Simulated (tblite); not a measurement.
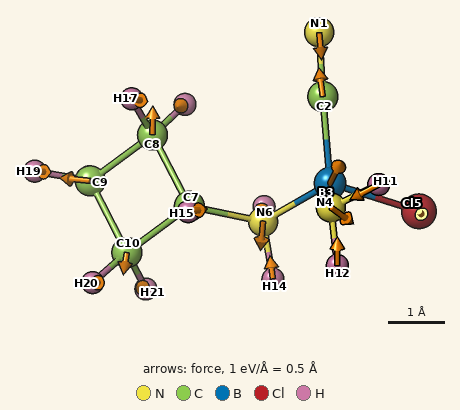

Starting geometry of C₅H₁₁BClN₃ with the computed forces as orange arrows. A ball-and-stick model, seen from a free direction.

Computed with tblite 0.8.0, GFN2-xTB geometry optimisation, gas phase. 

Question: What follows when this structure is relaxed?

Answer: It isn't relaxed: the largest force vector, on the B atom, is 2.04 eV/Å. The final displacements have little in common with the starting forces (cosine between the two patterns 0.26). The largest move after the best rigid fit is that of an H atom, 0.68 Å. Largest moves by element: H 0.68 Å, C 0.18 Å, Cl 0.17 Å, B 0.12 Å, N 0.09 Å. Some distances before and after: B–N 1.567 → 1.663 Å, B–N 1.553 → 1.458 Å, B–Cl 1.857 → 1.917 Å, H–N 1.043 → 1.006 Å. Bond angles that change, for instance: B–N–H 107.3° → 117.6°, Cl–B–N 109.1° → 98.7°, N–C–H 114.2° → 107.1°. Groups turn about B–N by about 30°. After 142 geometry steps the energy has fallen by 13.7 kcal/mol.

Time and hardware: the GFN2-xTB geometry optimisation behind this (21 atoms in its input) needed 4.4 s on one thread of Intel Xeon at 2.5 GHz, with a peak memory of 0.18 GiB. The host was shared, so the time is rough.
